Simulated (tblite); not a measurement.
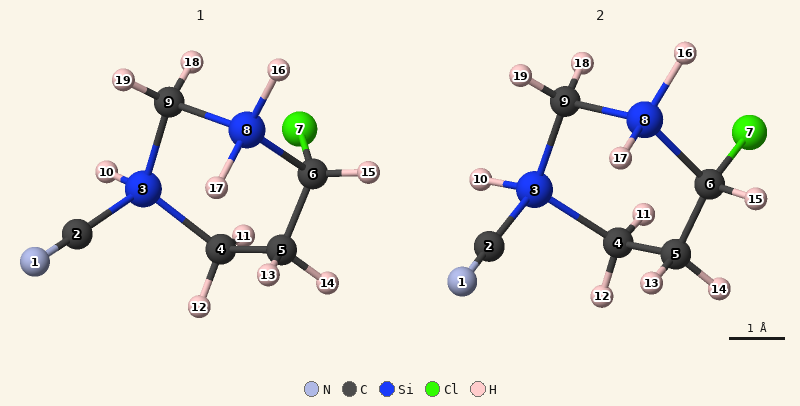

Two geometries of C5H10ClNSi2, drawn at one scale. One is the start of a relaxation, the other its converged end. The picture is a ball-and-stick view, seen at a tilt.

The calculation used GFN2-xTB geometry optimisation, gas phase in tblite 0.8.0. 

Which of the two is the end point?

Structure 2 is the relaxed one. After 124 geometry steps the energy has fallen by 0.948 eV. The largest move after the best rigid fit is that of Cl7, 1.03 Å. By element the largest moves are Cl 1.03 Å, H 0.76 Å, N 0.68 Å, C 0.37 Å, Si 0.19 Å. Some distances before and after: Si3–Cl7 3.170 → 4.082 Å, C4–Cl7 2.658 → 3.153 Å, C2–Si3 1.809 → 1.874 Å, Si3–C4 1.846 → 1.902 Å. Bond angles that change, for instance: C5–C6–Si8 103.0° → 116.1°, Cl7–C6–H15 113.2° → 104.5°, Si3–C9–Si8 103.6° → 110.3°. Among other motions, torsion angles change about C6–Si8 by about 35°, Si3–C4 by about 25°. Cost: 2.5 s on 1 thread of Arm Neoverse N1, on a shared host.
